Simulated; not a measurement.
# Stretching a chain: zigzag Al chain

Runs of a zigzag Al chain, by PBE; each point is a run of its own.

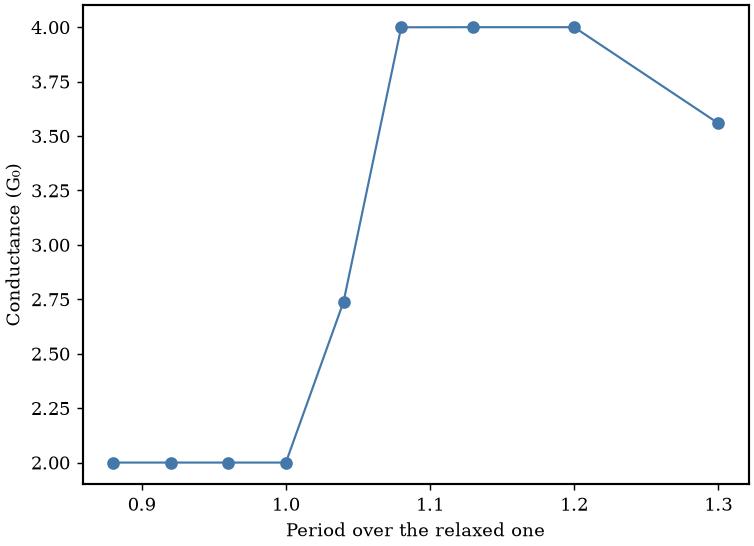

At the relaxed period the conductance is 2.00 G₀; squeezed to 0.88 of it the chain has 2.00 and drawn out to 1.30 it has 3.56. Single conductances are uncertain: the largest of the program's own error estimates, for resonances and band edges, reaches 9 %, and others add to it. The atoms stay evenly spaced along the axis here, where a real chain might bend, pair up or break. The values count the open channels of a perfect chain, without contacts. Thermal smearing keeps some of them from being whole numbers.

Values given without a source come from calculations.

Measured cost of this study's runs, whether or not they are used above (SCF and transmission, PBE, spin-polarised, Al, 2 atoms, cutoff 420 eV), all on 4 threads of Arm Neoverse V1, shared host:

| k-mesh | wall time |
| --- | --- |
| 1×1×38 | 36 s |
| 1×1×36 | 34 s |
| 1×1×34 | 34 s |
| 1×1×33 | 37 s |
| 1×1×32 | 36 s |
| 1×1×31 | 34 s |
| 1×1×29 | 32 s |
| 1×1×28 | 27 s |
| 1×1×26 | 29 s |
